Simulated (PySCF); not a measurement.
```xyz
7

Si   -0.6565   -0.0382   -0.0145
N     1.0645    0.0958   -0.1578
H    -1.1854   -0.5343    1.3027
H    -1.2406    1.3187   -0.2381
H    -1.1387   -0.9874   -1.0626
H     1.5440    0.8301    0.3514
H     1.6273   -0.7477   -0.1715
```

Geometry: PBE0-D3(BJ)/def2-SVP.

Level of theory: PBE0/pcSseg-2, SCF density, gas phase, non-relativistic in PySCF 2.14.0.

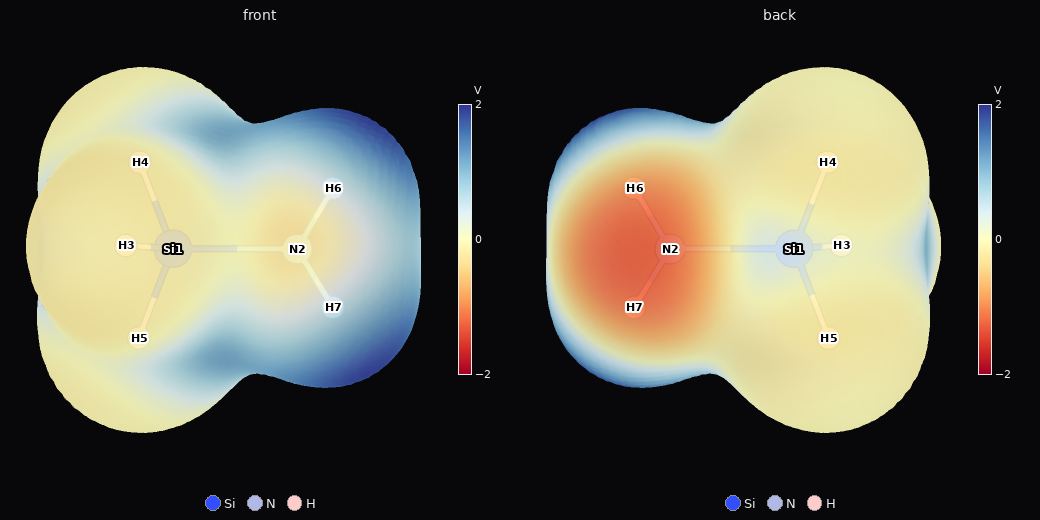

H5NSi. The electrostatic potential painted on the density surface at 0.002 e/bohr³, seen from the front and from behind; the colour scale runs from red (negative) to blue (positive).

Question: Where is the surface potential most negative and most positive?

Answer: The most negative region (about −1.3 V) lies over N2, the most positive (about +1.9 V) over H6 and H7. N2 is a likely acceptor of a hydrogen bond.

Question: How polar is the molecule by this calculation?

Answer: Its dipole moment is 1.30 D.

Run time: the PBE0/pcSseg-2 NMR shielding run behind this (7 atoms in its input) needed 5.7 s of wall time on one thread of Intel Xeon 6975P-C, with a peak memory of 0.62 GiB. The host was shared with other jobs, which can slow a run.
